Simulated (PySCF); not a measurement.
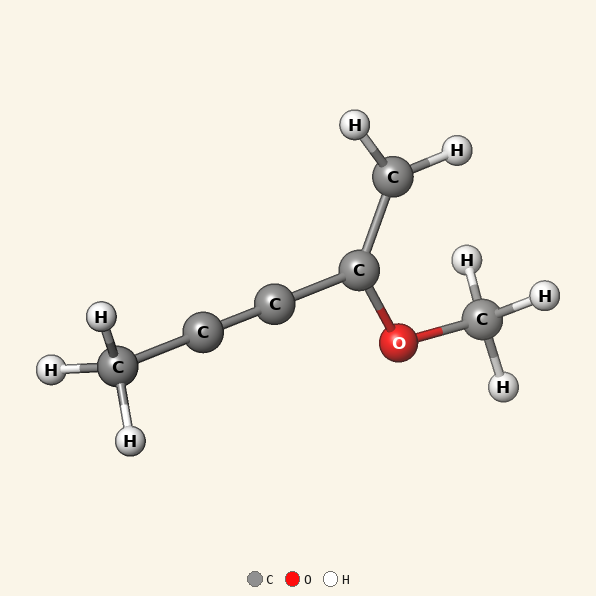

Rendered structure (ball-and-stick style).

The computed structure is the end point of a PBE0-D3(BJ)/def2-SVP optimisation. No frequency run is at hand to confirm it as a minimum.

Description:

It has 15 atoms: 6 carbon, 8 hydrogen and 1 oxygen (C₆H₈O). Its SMILES string is `C=C(C#CC)OC`. It has no ring. Among its groups: ether, alkene, alkyne. Coordination: 2 C trigonal planar; 2 C linear; 2 C tetrahedral; 1 O bent.

More results for the same structure follow; atom numbers are the same in all pictures, views and colours differ.

### Polarisability

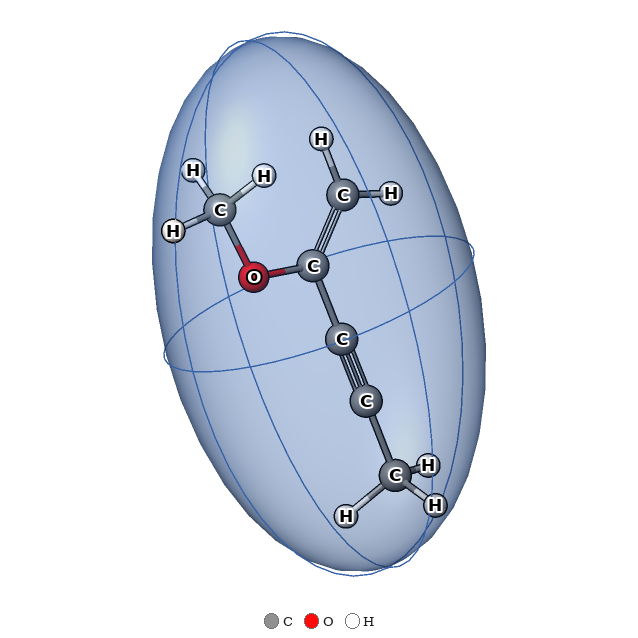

The ellipsoid shows the static dipole polarisability: its half-axes are proportional to the principal values. No frequency run is at hand to confirm it as a minimum. Computed with B3LYP/def2-SVPD in dichloromethane (IEF-PCM) (PySCF 2.14.0).

**How large and how anisotropic is the polarisability?**

Principal values 71.7, 96.3, 151.9 bohr³; mean 106.6 bohr³ (15.80 Å³); anisotropy 71.2 bohr³, so the longest axis is 2.12 times the shortest.

### Excitation

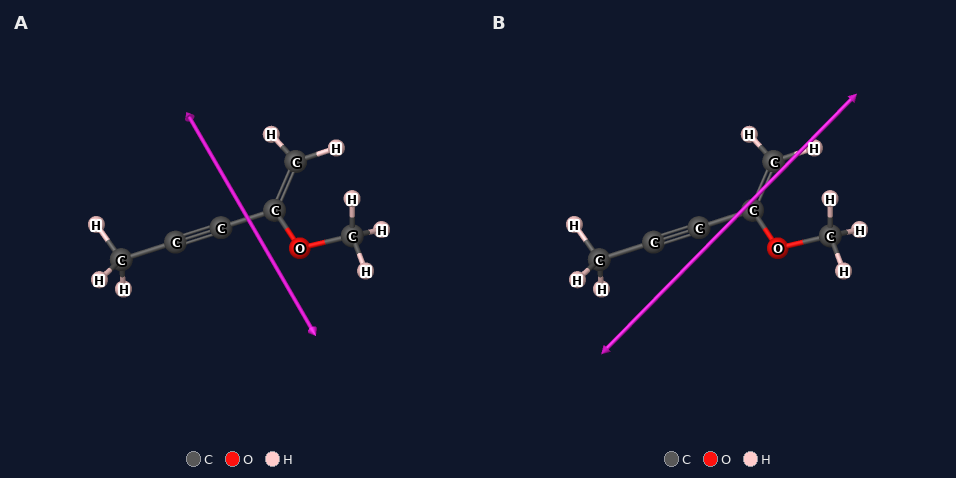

The double arrows show the directions of two transition dipoles from the ground state (lengths mean nothing). No frequency run is at hand to confirm it as a minimum. Level of theory: TDDFT B3LYP/def2-SVPD, vertical, IEF-PCM chloroform (non-equilibrium linear response), core orbitals frozen in the response (PySCF 2.14.0).

**One belongs to singlet state 1 and one to singlet state 5. Which is which?**

A: state 5, 6.32 eV (196 nm), oscillator strength 0.067, mainly HOMO−2 → LUMO (weight 0.82).
B: state 1, 5.39 eV (230 nm), oscillator strength 0.38, mainly HOMO → LUMO (weight 0.90).

### Charges

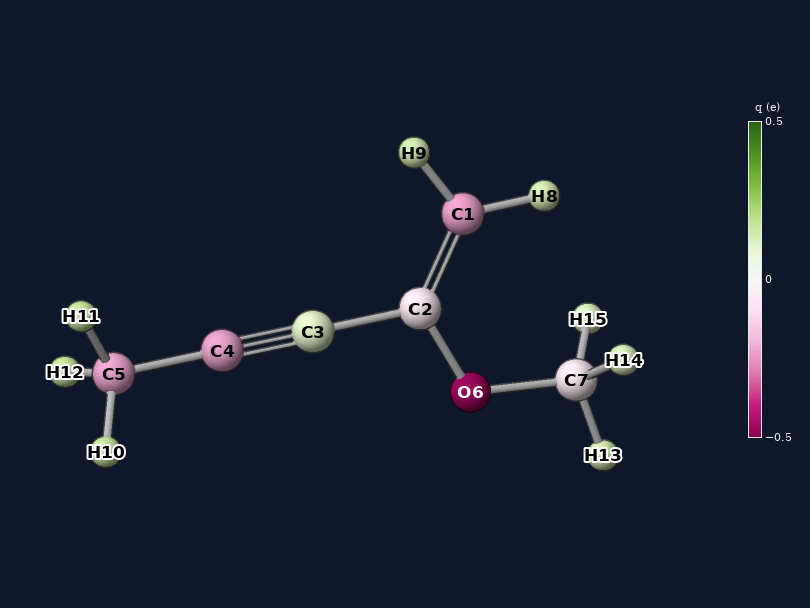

Atoms are coloured by their Mulliken charges. No frequency run is at hand to confirm it as a minimum. Properties computed with PBE0/pcSseg-1 in chloroform (IEF-PCM) (PySCF 2.14.0).

**Which atom carries the highest charge (most positive or least negative)?**

H10, H11, H12 (0.16 e).

**And the lowest?**

O6 (−0.47 e).

List the Mulliken charges.

```csv
atom,value (e)
C1,−0.23
C2,−0.06
C3,0.10
C4,−0.22
C5,−0.22
O6,−0.47
C7,−0.05
H8,0.14
H9,0.14
H10,0.16
H11,0.16
H12,0.16
H13,0.14
H14,0.12
H15,0.12
```

### NMR shielding

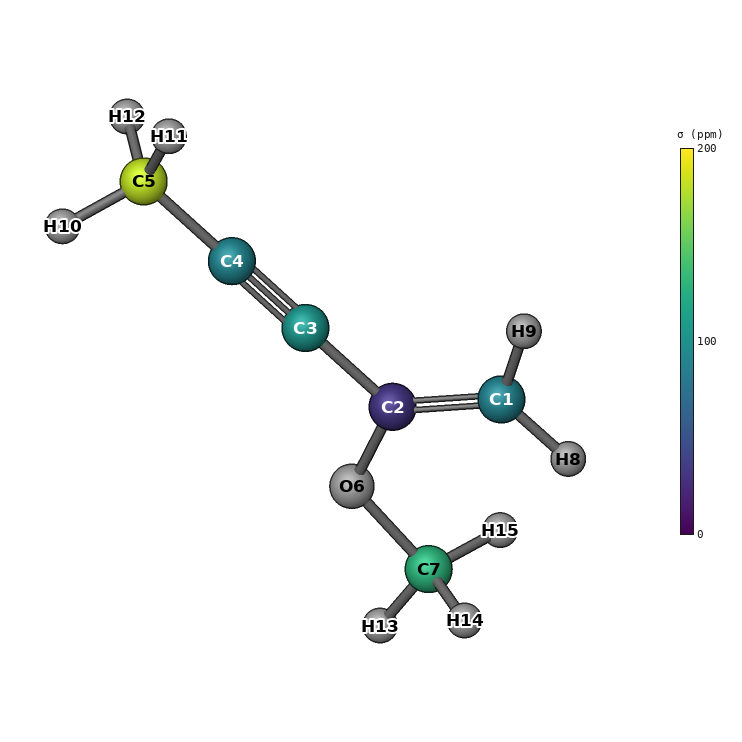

Atoms are coloured by their isotropic NMR shieldings (C only, the others grey). No frequency run is at hand to confirm it as a minimum. Properties computed with GIAO PBE0/pcSseg-1 NMR shielding, non-relativistic, IEF-PCM dichloromethane (PySCF 2.14.0).

Give the isotropic NMR shieldings of the C atoms atom by atom.

```json
{"atom": "C1", "σ (ppm)": "88.9"}
{"atom": "C2", "σ (ppm)": "31.9"}
{"atom": "C3", "σ (ppm)": "104.4"}
{"atom": "C4", "σ (ppm)": "90.6"}
{"atom": "C5", "σ (ppm)": "180.3"}
{"atom": "C7", "σ (ppm)": "129.8"}
```

Mulliken values depend strongly on the basis set and can even reverse the polarity of a bond.

Wall-clock times with 15 atoms in the input: PBE0/pcSseg-1 NMR shielding (2 runs), 27 to 30 s each; TDDFT B3LYP/def2-SVPD (2 runs), 48 s each; PBE0-D3(BJ)/def2-SVP geometry optimisation, 89 s. They ran on one thread of Arm Neoverse N1. The times give a sense of scale, and aren't a controlled comparison. The hosts were shared with other jobs, which can slow a run.
